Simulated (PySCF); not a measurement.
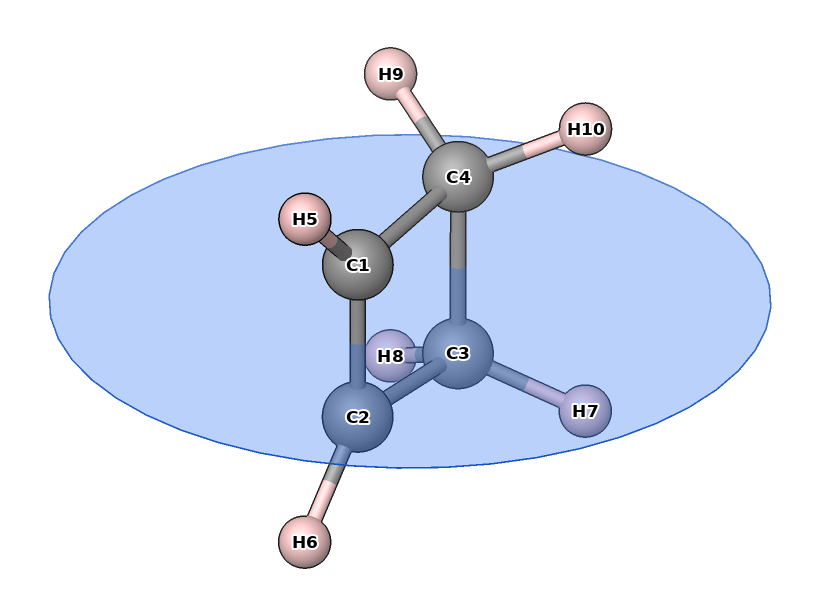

A disc through the centre of mass is drawn in. Depth is shown by fading: the farther an atom, the more it takes the colour of the background. The computed structure is the end point of a PBE0-D3(BJ)/def2-SVP optimisation. No frequency run is at hand to confirm it as a minimum.

> Is the plane of the disc a mirror plane of the structure?

Yes. The reflection leaves no atom in place and moves C1 ↔ C2; C3 ↔ C4; H5 ↔ H6; H7 ↔ H10; H8 ↔ H9. The point group is C2v.

Run time: the PBE0-D3(BJ)/def2-SVP geometry optimisation behind this (10 atoms in its input) took 19 s (wall time) on one thread of Arm Neoverse V1, with a peak memory of 0.36 GiB. The host was shared, so the time is rough.
